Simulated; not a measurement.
# Simulated STM of Fe(100)-(2x1)-I, hollow site, part 3 of 4

Aim: Tersoff-Hamann images and vacuum spectra of Fe(100)-(2x1)-I, hollow site.

Plane-wave DFT, PBEsol, built-in PAW (the session's first sound run).

So far, work function, upper face (eV): step 2 (relaxation) 3.53; step 3 (band densities for the images) 3.55.

## Step 4: Another functional: hamiltonian.xc = "r2scan"

This step: plane-wave DFT, r2SCAN, built-in PAW; Tersoff-Hamann images, but for the change named below.

The geometry is kept and the functional is r2SCAN; other changes against the main runs: but for the change named below files and cutoff 420 → 500.

input.yaml reads:

```yaml
crystal:
  lattice:
    - [5.74, 0.0, 0.0]
    - [0.0, 2.87, 0.0]
    - [0.0, 0.0, 24.6160101279]
  atoms:
    - { symbol: Fe, position: [0.0, 0.0, 0.3453037253], spin: 2.5 }
    - { symbol: Fe, position: [0.5, 0.0, 0.3453037253], spin: 2.5 }
    - { symbol: Fe, position: [0.25, 0.5, 0.403599119], spin: 2.5 }
    - { symbol: Fe, position: [0.75, 0.5, 0.403599119], spin: 2.5 }
    - { symbol: Fe, position: [-0.0024317966, 0.0, 0.4588133172], spin: 2.5 }
    - { symbol: Fe, position: [0.5024317966, 0.0, 0.4588133172], spin: 2.5 }
    - { symbol: Fe, position: [0.25, 0.5, 0.5129764935], spin: 2.5 }
    - { symbol: Fe, position: [0.75, 0.5, 0.5158456819], spin: 2.5 }
    - { symbol: Fe, position: [0.003493882, 0.0, 0.5686607474], spin: 2.5 }
    - { symbol: Fe, position: [0.496506118, 0.0, 0.5686607474], spin: 2.5 }
    - { symbol: I, position: [0.25, 0.5, 0.6470637875] }
magnetization:
  spin_polarized: true
kpoints:
  mp_grid: { grid: [10, 20, 1] }
hamiltonian:
  xc: r2scan
scf:
  occupations: { method: fermi_dirac, width: 0.05 }
  convergence: { dr2_threshold: 1.0e-09 }
  n_extra_bands: 23
efield:
  axis: 3
  dipole_correction: true
  ramp_position: 0.97
  ramp_width: 0.06
output:
  band_densities: [{ e_range: [-0.7, 0] }, { e_range: [0, 0.7] }]
  write_potential: true
  write_density: true
  volumetric_format: npy
```

Command:

```
$ dft run input.yaml --threads 8 --pin off --max-ram 12288MiB --backend cpu --events-out ev --progress --plain --runs-dir out
```

Numbers of over 12 decimals in the logs are rounded to 6 here.

What it wrote:

```text
[...]
Crystal: 11 atoms, lattice volume = 405.519 Å³
Basis set: ecut = 500 eV, 10335 PW (Γ), exchange–correlation on 180×96×720 points (64 copies of the dense FFT grid, shifted against one another)
Bands: 112, of which v1, the nominal top of the filled ones, is band 89 counted from 1 (88 counted from 0)
Symmetry: 4 space group operations
k-points: 66 of 200
[...]
Starting moments: Σ|m| = 25 μB on 10 of 11 sites
[...]
SCF iter   1: F=—  HF=-52377.074167 eV  |F-HF|=—  |Δ(HF+E_count)|=         —  Δρ=4.70e-2 (↑2.63e-2 ↓4.70e-2)  dr2=5.84e1  dr2_τ=1.21e-1  dr2_m=4.13e0  M=26.354 μB ∫|m|=26.915 μB  β_m=1.00  ethr=3.10e-3  p=-0.000 e·Å  D=-4.23e-8 V/Å  ΔV_dip=0.00 eV  dr2_dipole=5.37e0  V_vac-E_F(+/−)=7.17/7.17 eV  ⟨swp⟩=9.1  Hψ=76242  notcnv=0  defer=67
[...]
SCF iter  26: F=-52382.294950 eV  HF=-52382.294950 eV  |F-HF|=5.24e-10  |Δ(HF+E_count)|=  6.55e-11  Δρ=1.44e-7 (↑4.66e-8 ↓1.44e-7)  dr2=2.34e-10  dr2_τ=7.90e-13  dr2_m=1.12e-11  M=28.109 μB ∫|m|=30.692 μB  ethr=1.00e-12  p=0.036 e·Å  D=1.61e-2 V/Å  ΔV_dip=-0.40 eV  dr2_dipole=5.65e-12  V_vac-E_F(+/−)=3.36/3.76 eV  ⟨swp⟩=4.7  Hψ=24649  notcnv=0
SCF 1 converged in 26 iterations: F = -52382.294950 eV  dr2 = 2.34e-10
[...]
this state was not tested for a lower state beside it, because the mixer in use, unlike msr1, does not test its closes by its own steps (another_mixer; see scf.mixing.algorithm and scf.lower_state_search)
[...]
SCF converged after 26 iterations
an eigenvalue changed by more than its tolerance at an iteration that met the thresholds in force, so the SCF went on 2 times, its first undamped step at iteration 22: the last check found none over its tolerance
Magnetization: 28.1091 μB (102.5545 up, 74.4455 down)
Absolute magnetization: 30.6987 μB (∫|ρ↑−ρ↓|, with the PAW one-centre terms)
[...]
Per-site moments (μB) at R_I (Å): [(3.237985, 1.025266), (3.237985, 1.025266), (2.753338, 1.010920), (2.730904, 1.004154), (2.746022, 1.004154), (2.746022, 1.004154), (2.707590, 1.005040), (2.674853, 0.999124), (2.952423, 0.999124), (2.952423, 0.999124), (0.020964, 1.151021)]
Free energy (F): -52382.294950 eV
[...]
Internal energy: -52382.245656 eV  (E = F + TS)
E sigma→0 (E₀):  -52382.270303 eV
Entropy (-TS):   -0.049294 eV (-4.481 meV/atom)
Fermi energy:    3.946319 eV
Dipole field:    D = 0.016128 V/Å  (p = 0.036144 e·Å, saw-weighted, corrected)
Work function:   Φ+ = 3.3615 eV   Φ− = 3.7585 eV
[...]
--- Band table (eV; the first three rows and the last of 132) ---
  k-point 0 ↑: bands = [... 85 lower, 1.6301, 1.6509, 1.7332, 1.8343, 1.9736, 1.9800, 2.0627, 2.0839, ... 19 higher]
  k-point 1 ↑: bands = [... 85 lower, 1.6484, 1.6809, 1.8048, 1.8436, 1.9733, 1.9765, 2.0531, 2.0961, ... 19 higher]
  k-point 2 ↑: bands = [... 85 lower, 1.6478, 1.7392, 1.8680, 1.9581, 1.9772, 1.9806, 2.0272, 2.1270, ... 19 higher]
  k-point 65 ↓: bands = [... 85 lower, 5.5465, 5.6795, 5.8251, 6.1360, 6.2478, 6.2505, 6.2612, 6.3180, ... 19 higher]
--- Band densities, each state counted as filled ---
  window                                       electrons  max residual (eV)  cut levels
  e_range: [-0.7, 0]                 1.210000 + 4.135000             1.0e-5           0
  e_range: [0, 0.7]                  1.110000 + 5.135000             9.4e-6           0
```

It took 15 min on 8 threads of Arm Neoverse V2, shared host; peak memory 8.4 GiB; 1.9 h of CPU time.

This step gave:

```
energy at zero smearing        : -52382.2703 eV
total moment                   : 28.11 μB
work function, upper face      : 3.361 eV
work function, lower face      : 3.758 eV
dipole along the normal        : 0.03614 e·Å
decay constant at -0.7 V       : 1.125 Å⁻¹
decay constant at +0.7 V       : 1.055 Å⁻¹
step between the vacuum levels : -0.3970 eV
```

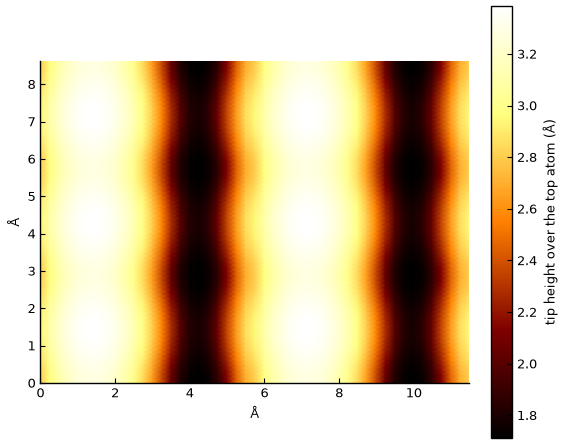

Tip height over the top atom over a1 and a2. Constant current at the density 6.876e-05 e/Å^3, sample bias -0.7 V. The cell is repeated, with its origin at the lower left corner.

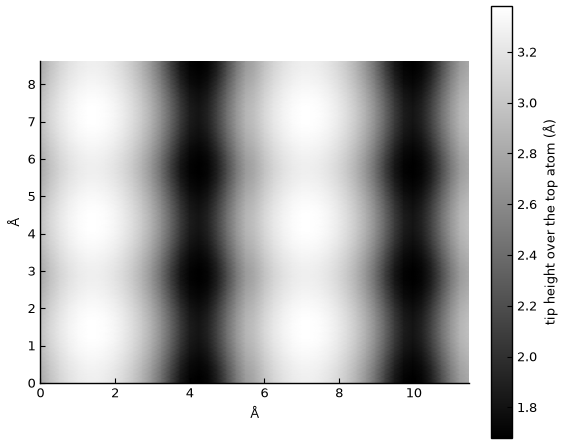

Tip height over the top atom over a1 and a2. Constant current at the density 7.020e-05 e/Å^3, sample bias -0.7 V, tip polarisation 0.4 along the up spin. The cell is repeated, with its origin at the lower left corner.

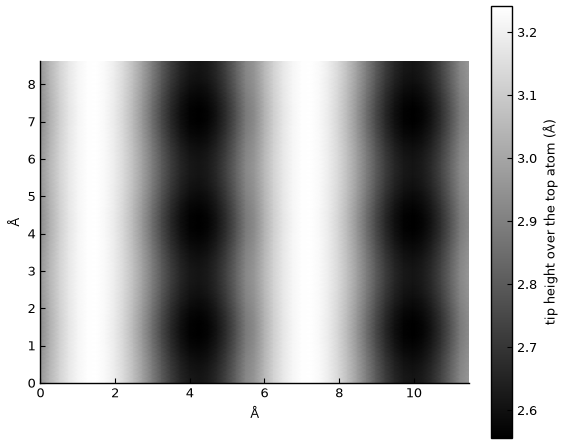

Tip height over the top atom over a1 and a2. Constant current at the density 5.489e-05 e/Å^3, sample bias +0.7 V. The cell is repeated, with its origin at the lower left corner.

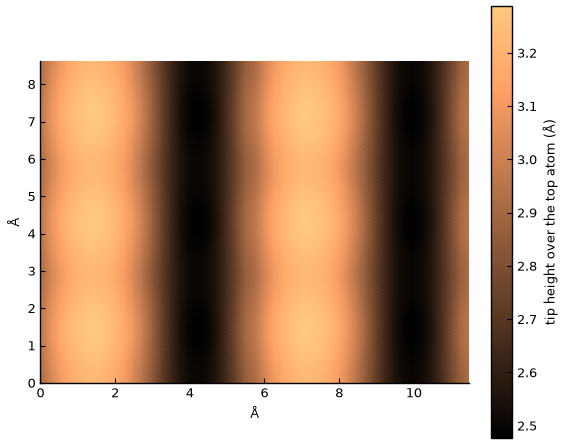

Tip height over the top atom over a1 and a2. Constant current at the density 5.500e-05 e/Å^3, sample bias +0.7 V, tip polarisation 0.4 along the up spin. The cell is repeated, with its origin at the lower left corner.

Site moment by atom:

```tsv
atom	site moment (μB)
Fe1	3.24
Fe2	3.24
Fe3	2.75
Fe4	2.73
Fe5	2.75
Fe6	2.75
Fe7	2.71
Fe8	2.67
Fe9	2.95
Fe10	2.95
I11	0.02
```

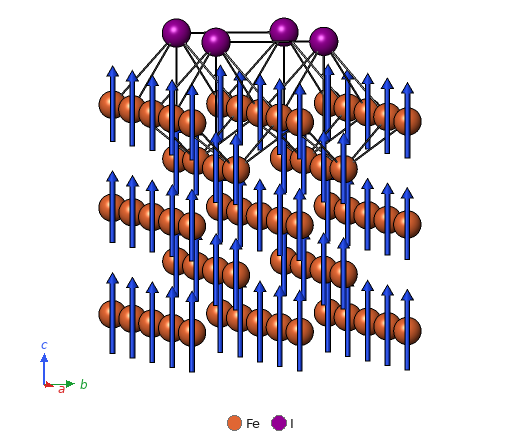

Site moment as arrows, the longest 3.24 μB. Up and down stand for the sign. Arrows give size and sign along the axis of quantisation, drawn up and down the page. 2×2×1 cells are drawn. Some periodic images of atoms are drawn too.

The work function comes to 3.36 eV, -0.19 eV from the first level.

## Step 5: Another functional: hamiltonian.xc = "rpbe"

This step: plane-wave DFT, RPBE, built-in PAW; Tersoff-Hamann images, but for the change named below.

The geometry is kept and the functional is RPBE; other changes against the main runs: but for the change named below files.

Edit input.yaml of step 4 so:

```diff
@@ -22,3 +22,3 @@
 hamiltonian:
-  xc: r2scan
+  xc: rpbe
 scf:
```

What it wrote:

```text
[...]
Crystal: 11 atoms, lattice volume = 405.519 Å³
Basis set: ecut = 420 eV, 7985 PW (Γ)
Bands: 112, of which v1, the nominal top of the filled ones, is band 89 counted from 1 (88 counted from 0)
Symmetry: 4 space group operations
k-points: 66 of 200
[...]
Starting moments: Σ|m| = 25 μB on 10 of 11 sites
[...]
SCF iter   1: F=—  HF=-52368.703515 eV  |F-HF|=—  |Δ(HF+E_count)|=         —  Δρ=4.64e-2 (↑2.82e-2 ↓4.64e-2)  dr2=6.02e1  dr2_m=4.15e0  M=25.379 μB ∫|m|=25.781 μB  β_m=1.00  ethr=3.10e-3  p=0.000 e·Å  D=4.94e-7 V/Å  ΔV_dip=-0.00 eV  dr2_dipole=4.40e0  V_vac-E_F(+/−)=6.87/6.87 eV  ⟨swp⟩=9.1  Hψ=74666  notcnv=0  defer=78
[...]
SCF iter  17: F=-52370.346656 eV  HF=-52370.346656 eV  |F-HF|=1.46e-10  |Δ(HF+E_count)|=  2.98e-10  Δρ=1.62e-7 (↑1.15e-7 ↓1.62e-7)  dr2=2.07e-10  dr2_m=1.86e-11  M=25.844 μB ∫|m|=27.094 μB  ethr=1.00e-12  p=0.029 e·Å  D=1.30e-2 V/Å  ΔV_dip=-0.32 eV  dr2_dipole=4.81e-12  V_vac-E_F(+/−)=3.35/3.67 eV  ⟨swp⟩=10.6  Hψ=67024  notcnv=0
SCF 1 converged in 17 iterations: F = -52370.346656 eV  dr2 = 2.07e-10
[...]
SCF converged after 17 iterations
Magnetization: 25.8436 μB (101.4218 up, 75.5782 down)
Absolute magnetization: 27.0958 μB (∫|ρ↑−ρ↓|, with the PAW one-centre terms)
[...]
Per-site moments (μB) at R_I (Å): [(3.010256, 1.025266), (3.010256, 1.025266), (2.424123, 1.010920), (2.393265, 1.004154), (2.403470, 1.004154), (2.403470, 1.004154), (2.422697, 1.005040), (2.285382, 0.999124), (2.674784, 0.999124), (2.674784, 0.999124), (0.040038, 1.151021)]
Free energy (F): -52370.346656 eV
[...]
Internal energy: -52370.251166 eV  (E = F + TS)
E sigma→0 (E₀):  -52370.298911 eV
Entropy (-TS):   -0.095490 eV (-8.681 meV/atom)
Fermi energy:    3.980730 eV
Dipole field:    D = 0.013045 V/Å  (p = 0.029234 e·Å, saw-weighted, corrected)
Work function:   Φ+ = 3.3485 eV   Φ− = 3.6696 eV
[...]
--- Band table (eV; the first three rows and the last of 132) ---
  k-point 0 ↑: bands = [... 85 lower, 2.4776, 2.4816, 2.6142, 2.6328, 2.7524, 2.7895, 2.8568, 2.9712, ... 19 higher]
  k-point 1 ↑: bands = [... 85 lower, 2.4948, 2.5761, 2.6416, 2.6572, 2.7575, 2.7917, 2.8461, 2.9655, ... 19 higher]
  k-point 2 ↑: bands = [... 85 lower, 2.5275, 2.6525, 2.6630, 2.7773, 2.7990, 2.8086, 2.8150, 2.9631, ... 19 higher]
  k-point 65 ↓: bands = [... 85 lower, 5.2093, 5.2401, 5.3123, 5.5573, 5.7098, 5.7484, 5.7570, 5.8246, ... 19 higher]
--- Band densities, each state counted as filled ---
  window                                       electrons  max residual (eV)  cut levels
  e_range: [-0.7, 0]                 4.520000 + 4.745000             4.8e-6           0
  e_range: [0, 0.7]                  1.590000 + 5.715000             4.5e-6           0
```

The job ended after 5.9 min (8 threads; peak memory 6.2 GiB).

Numbers from this step:

- energy at zero smearing: -52370.2989 eV
- total moment: 25.84 μB
- work function, upper face: 3.348 eV
- work function, lower face: 3.670 eV
- dipole along the normal: 0.02923 e·Å
- decay constant at -0.7 V: 1.079 Å⁻¹
- decay constant at +0.7 V: 0.9962 Å⁻¹
- step between the vacuum levels: -0.3211 eV

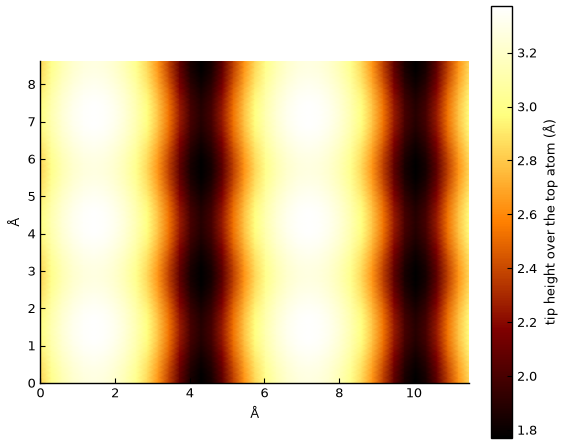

Tip height over the top atom over a1 and a2. Constant current at the density 9.872e-05 e/Å^3, sample bias -0.7 V. The cell is repeated, with its origin at the lower left corner.

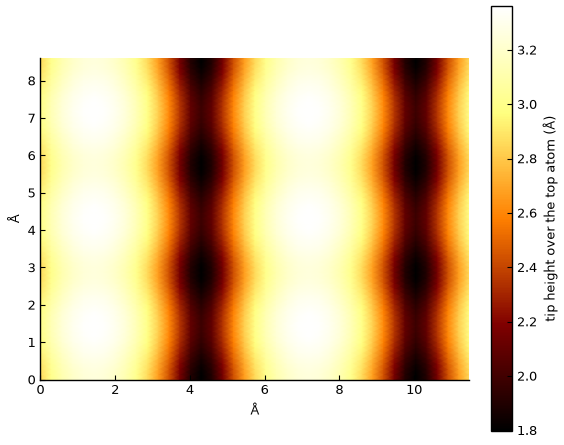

Tip height over the top atom over a1 and a2. Constant current at the density 9.927e-05 e/Å^3, sample bias -0.7 V, tip polarisation 0.4 along the up spin. The cell is repeated, with its origin at the lower left corner.

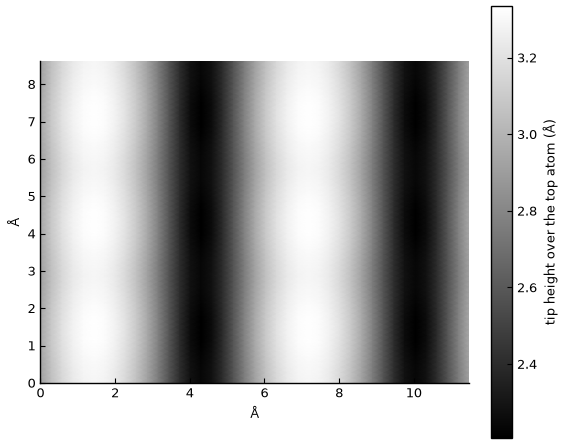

Tip height over the top atom over a1 and a2. Constant current at the density 1.178e-04 e/Å^3, sample bias +0.7 V. The cell is repeated, with its origin at the lower left corner.

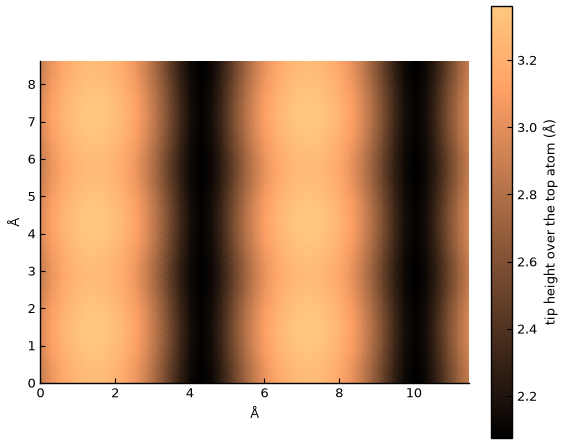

Tip height over the top atom over a1 and a2. Constant current at the density 1.267e-04 e/Å^3, sample bias +0.7 V, tip polarisation 0.4 along the up spin. The cell is repeated, with its origin at the lower left corner.

Site moment by atom:

```tsv
atom	site moment (μB)
Fe1	3.01
Fe2	3.01
Fe3	2.42
Fe4	2.39
Fe5	2.40
Fe6	2.40
Fe7	2.42
Fe8	2.29
Fe9	2.67
Fe10	2.67
I11	0.04
```

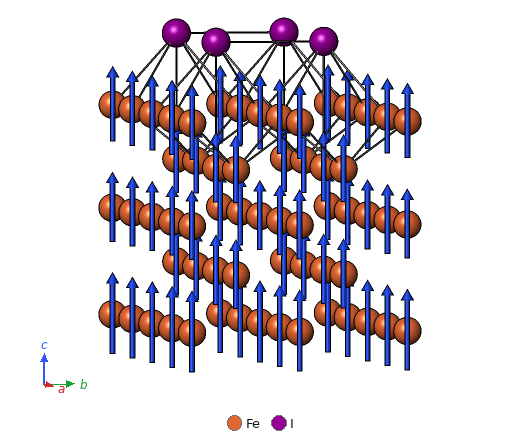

Site moment as arrows, the longest 3.01 μB. Up and down stand for the sign. Arrows give size and sign along the axis of quantisation, drawn up and down the page. 2×2×1 cells are drawn. Some periodic images of atoms are drawn too.

The work function comes to 3.35 eV, -0.20 eV from the first level.

## Step 6: The same run with other settings

This step: plane-wave DFT, PBEsol, built-in PAW; Tersoff-Hamann images.

A run with a changed input: it repeats the earlier run that gave the images with kpoints.mp_grid.grid from [10, 20, 1] to [3, 5, 1]; its output block differs too.

Edit input.yaml of step 5 so:

```diff
@@ -20,5 +20,5 @@
 kpoints:
-  mp_grid: { grid: [10, 20, 1] }
+  mp_grid: { grid: [3, 5, 1] }
 hamiltonian:
-  xc: rpbe
+  xc: pbesol
 scf:
```

What it wrote:

```text
[...]
Crystal: 11 atoms, lattice volume = 405.519 Å³
Basis set: ecut = 420 eV, 7985 PW (Γ)
Bands: 112, of which v1, the nominal top of the filled ones, is band 89 counted from 1 (88 counted from 0)
Symmetry: 4 space group operations
k-points: 6 of 15
[...]
Starting moments: Σ|m| = 25 μB on 10 of 11 sites
[...]
SCF iter   1: F=—  HF=-51915.296759 eV  |F-HF|=—  |Δ(HF+E_count)|=         —  Δρ=4.60e-2 (↑2.90e-2 ↓4.60e-2)  dr2=6.36e1  dr2_m=3.52e0  M=24.322 μB ∫|m|=24.811 μB  β_m=1.00  ethr=3.10e-3  p=0.000 e·Å  D=4.94e-7 V/Å  ΔV_dip=-0.00 eV  dr2_dipole=5.48e0  V_vac-E_F(+/−)=7.01/7.01 eV  ⟨swp⟩=8.8  Hψ=6718  notcnv=0  defer=3
[...]
SCF iter  17: F=-51915.304209 eV  HF=-51915.304209 eV  |F-HF|=2.55e-10  |Δ(HF+E_count)|=  2.33e-10  Δρ=1.58e-7 (↑1.58e-7 ↓1.47e-7)  dr2=3.17e-10  dr2_m=8.41e-12  M=25.025 μB ∫|m|=25.973 μB  ethr=1.00e-12  p=0.031 e·Å  D=1.40e-2 V/Å  ΔV_dip=-0.34 eV  dr2_dipole=2.59e-11  V_vac-E_F(+/−)=3.57/3.91 eV  ⟨swp⟩=10.2  Hψ=5915  notcnv=0
SCF 1 converged in 17 iterations: F = -51915.304209 eV  dr2 = 3.17e-10
[...]
SCF converged after 17 iterations
Magnetization: 25.0248 μB (101.0124 up, 75.9876 down)
Absolute magnetization: 25.9735 μB (∫|ρ↑−ρ↓|, with the PAW one-centre terms)
[...]
Per-site moments (μB) at R_I (Å): [(2.962887, 1.025266), (2.962887, 1.025266), (2.294420, 1.010920), (2.270525, 1.004154), (2.276300, 1.004154), (2.276300, 1.004154), (2.266135, 1.005040), (2.179950, 0.999124), (2.604803, 0.999124), (2.604803, 0.999124), (0.066008, 1.151021)]
Free energy (F): -51915.304209 eV
[...]
Internal energy: -51915.202606 eV  (E = F + TS)
E sigma→0 (E₀):  -51915.253408 eV
Entropy (-TS):   -0.101602 eV (-9.237 meV/atom)
Fermi energy:    3.722335 eV
Dipole field:    D = 0.014001 V/Å  (p = 0.031376 e·Å, saw-weighted, corrected)
Work function:   Φ+ = 3.5651 eV   Φ− = 3.9098 eV
[...]
--- Band table (eV; the first three rows and the last of 12) ---
  k-point 0 ↑: bands = [... 85 lower, 2.2822, 2.2937, 2.4398, 2.4401, 2.5469, 2.5982, 2.6738, 2.7955, ... 19 higher]
  k-point 1 ↑: bands = [... 85 lower, 2.1850, 2.4507, 2.4732, 2.5491, 2.5749, 2.6648, 2.6835, 2.7005, ... 19 higher]
  k-point 2 ↑: bands = [... 85 lower, 2.5184, 2.5220, 2.5483, 2.6149, 2.6590, 2.7023, 2.7114, 2.8018, ... 19 higher]
  k-point 5 ↓: bands = [... 85 lower, 4.9183, 4.9601, 5.0383, 5.1696, 5.2053, 5.2910, 5.3627, 5.4030, ... 19 higher]
--- Band densities, each state counted as filled ---
  window                                       electrons  max residual (eV)  cut levels
  e_range: [-0.7, 0]                 4.066667 + 4.733333             4.0e-6           0
  e_range: [0, 0.7]                  2.400000 + 5.800000             5.0e-6           0
```

The job ended after 33 s (8 threads; peak memory 2.1 GiB; 4.2 min of CPU time).

```tsv
quantity	this run	earlier run	difference
work function, upper face (eV)	3.565	3.551	0.014
work function, lower face (eV)	3.910	3.925	-0.016
dipole along the normal (e·Å)	0.03138	0.03411	-0.0027
total moment (μB)	25.02	25.36	-0.34
decay constant at -0.7 V (Å⁻¹)	1.127	1.114	0.013
corrugation at -0.7 V, setpoint from 3 Å (Å)	1.256	1.447	-0.19
corrugation at -0.7 V, setpoint from 3 Å, polarised tip (Å)	1.201	1.414	-0.21
decay constant at +0.7 V (Å⁻¹)	1.057	1.047	0.010
corrugation at +0.7 V, setpoint from 3 Å (Å)	1.288	1.211	0.077
```

What moves beyond 0.01 in its unit (for the dipole 0.5 % and 5e-5 e·Å, for corrugations under 0.1 Å a tenth of their size): corrugation at -0.7 V, setpoint from 3 Å, polarised tip (-0.213 Å), corrugation at -0.7 V, setpoint from 3 Å (-0.19 Å), total moment (-0.339 μB), dipole along the normal (-0.00273 e·Å) and corrugation at +0.7 V, setpoint from 3 Å (+0.077 Å), among others.

The change shows in the results, which are not taken further.

(Continued in part 4 of 4.)

[Logs are printed without paths, hosts, clocks, repeated set-up lines and the standing remarks that a program may print on its own settings, such as how far it seeks lower states.]

[Hosts, paths, dates, database ids (printed as entryN), source tags and the programs' standing remarks are cut or masked in the printed files.]
